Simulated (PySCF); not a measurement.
NMR shielding calculation of C5H8NOP

C5H8NOP, computed with GIAO LDA/cc-pVDZ NMR shielding, non-relativistic, gas phase (PySCF 2.14.0).

The geometry comes from this level: GFN2-xTB. It belongs to a series of runs on one base structure; here: LDA/cc-pVDZ; aux def2-qzvpp-jkfit. Figures and captions count atoms from 1; the log counts them from 0 in places.

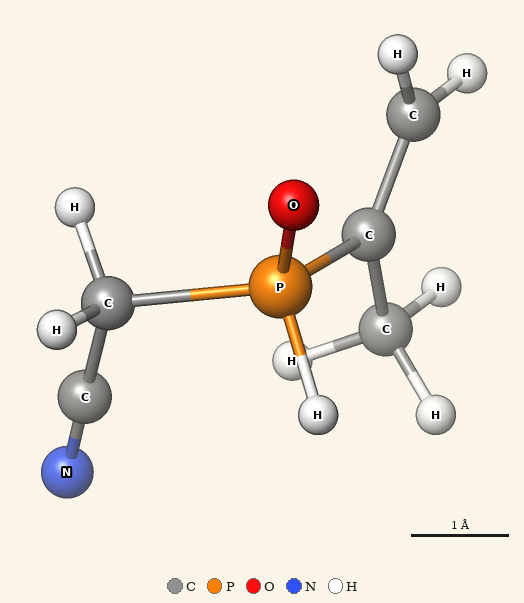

**Figure 1.** The input geometry (ball-and-stick view, seen at a tilt). Bond lengths as drawn: C–C 1.33 to 1.49 Å, C–H 1.08 to 1.10 Å, C–N 1.14 Å, C–P 1.82 to 1.86 Å, H–P 1.40 Å and O–P 1.46 Å.

**Input**
```
{"job": {"kind": "nmr", "xc": "LDA", "basis": "cc-pVDZ", "pop": false, "scf": {"aux": "def2-qzvpp-jkfit"}}, "charge": 0, "multiplicity": 1}
C     -2.123505    -0.297398     0.523603
C     -0.953129     0.294077     0.331247
C     -0.730955     1.583901    -0.382249
P      0.495217    -0.556512     1.021490
O      0.217807    -1.615104     1.990208
C      1.490552    -1.216714    -0.397943
C      1.978713    -0.210013    -1.285370
N      2.365438     0.605651    -1.987557
H     -2.180052    -1.222074     1.075685
H     -3.050265     0.114883     0.158345
H     -1.674460     1.998137    -0.729801
H     -0.255832     2.301700     0.285938
H     -0.068812     1.445649    -1.235971
H      1.304762     0.475884     1.501264
H      2.325520    -1.764563     0.052210
H      0.851405    -1.928560    -0.932510
```

The first line tells a small driver script what to run in PySCF; the rest is the geometry in Å.

Machine: 1 CPU thread, shared host.

Launched with:
```bash
OMP_NUM_THREADS=1 python <driver script> task.json out
```

**What the program printed**
```
final grid: 133144 points
cycle   1  E = -662.3098906500  dE =  1.236e+00  |g| = 1.120e+00  |ddm| = 8.138e+00
cycle   2  E = -659.5801495328  dE =  2.730e+00  |g| = 3.440e+00  |ddm| = 6.420e+00
cycle   3  E = -662.5115244776  dE = -2.931e+00  |g| = 5.096e-01  |ddm| = 5.268e+00
cycle   4  E = -662.5660940481  dE = -5.457e-02  |g| = 2.856e-01  |ddm| = 1.334e+00
cycle   5  E = -662.5779417124  dE = -1.185e-02  |g| = 1.812e-01  |ddm| = 5.285e-01
cycle   6  E = -662.5851748618  dE = -7.233e-03  |g| = 4.363e-02  |ddm| = 2.434e-01
cycle   7  E = -662.5855505253  dE = -3.757e-04  |g| = 2.031e-02  |ddm| = 7.337e-02
cycle   8  E = -662.5856380517  dE = -8.753e-05  |g| = 8.239e-03  |ddm| = 2.974e-02
cycle   9  E = -662.5856541363  dE = -1.608e-05  |g| = 2.046e-03  |ddm| = 1.263e-02
cycle  10  E = -662.5856548309  dE = -6.946e-07  |g| = 9.525e-04  |ddm| = 4.317e-03
cycle  11  E = -662.5856550604  dE = -2.295e-07  |g| = 2.390e-04  |ddm| = 1.957e-03
cycle  12  E = -662.5856550752  dE = -1.479e-08  |g| = 4.826e-05  |ddm| = 4.937e-04
cycle  13  E = -662.5856550758  dE = -5.934e-10  |g| = 2.511e-05  |ddm| = 1.365e-04
converged SCF energy = -662.5856550758

GIAO shielding tensors (ppm)
atom      isotropic    diamagn.    paramagn.     s11        s22        s33       span
  0 C       67.293     258.673    -191.380    -36.024     60.405    177.498    213.522
  1 C       48.320     257.884    -209.564    -45.216     40.179    149.997    195.213
  2 C      174.766     254.413     -79.647    160.810    169.175    194.312     33.502
  3 P      386.945     974.034    -587.090    296.323    304.280    560.230    263.907
  4 O      237.329     394.230    -156.901     97.287    295.006    319.696    222.409
  5 C      174.594     257.768     -83.174    154.219    173.894    195.669     41.450
  6 C       88.270     265.031    -176.760    -13.058     -6.412    284.282    297.340
  7 N       -6.282     346.006    -352.288   -154.779   -150.668    286.601    441.380
  8 H       24.954      32.939      -7.985     21.597     23.585     29.680      8.084
  9 H       25.118      31.097      -5.979     21.809     25.386     28.159      6.349
 10 H       29.193      30.686      -1.492     25.505     27.809     34.266      8.761
 11 H       29.289      31.751      -2.462     25.871     27.720     34.277      8.406
 12 H       28.654      35.675      -7.021     23.198     28.525     34.239     11.040
 13 H       23.386      31.981      -8.596     20.184     21.826     28.148      7.964
 14 H       28.315      26.361       1.954     24.056     27.833     33.056      9.000
 15 H       28.643      31.399      -2.756     26.069     27.744     32.117      6.048
```

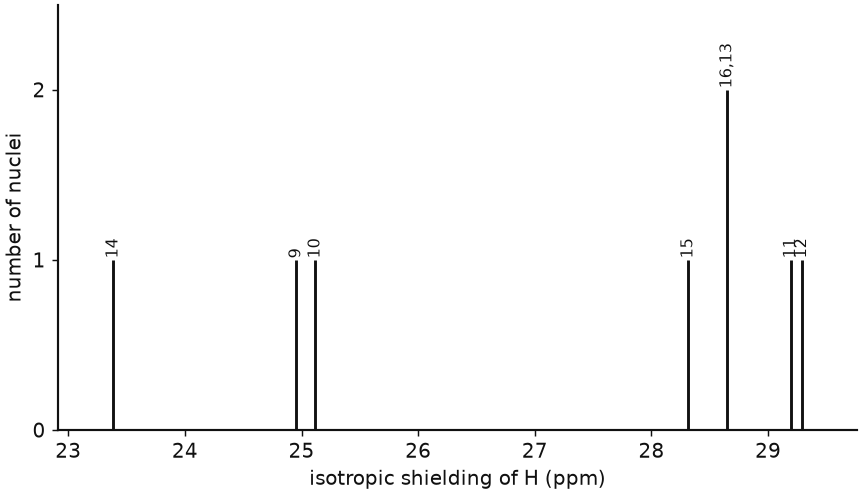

**Figure 2.** Isotropic shieldings of the hydrogen nuclei in this fixed geometry, labelled by atom number; shielding grows to the right, so chemical shift grows to the left. The least shielded is H14 (23.4 ppm), the most shielded H12 (29.3 ppm).

**Key numbers**

```json
{"quantity": "outcome", "value": "converged"}
{"quantity": "total energy", "value": "−662.585655 hartree"}
{"quantity": "HOMO", "value": "−6.65 eV"}
{"quantity": "LUMO", "value": "−1.87 eV"}
{"quantity": "dipole moment", "value": "1.45 D"}
{"quantity": "isotropic shielding, C", "value": "48.3 to 174.8 ppm"}
{"quantity": "isotropic shielding, P", "value": "386.9 ppm"}
{"quantity": "isotropic shielding, O", "value": "237.3 ppm"}
{"quantity": "isotropic shielding, N", "value": "−6.3 ppm"}
{"quantity": "isotropic shielding, H", "value": "23.4 to 29.3 ppm"}
{"quantity": "wall time", "value": "32 s"}
{"quantity": "peak memory", "value": "0.67 GiB"}
```

**Notes**

Settings noted for this run: LDA/cc-pVDZ; aux def2-qzvpp-jkfit.

Hardware: one thread of Intel Xeon Platinum 8259CL. The machine was shared with other jobs.
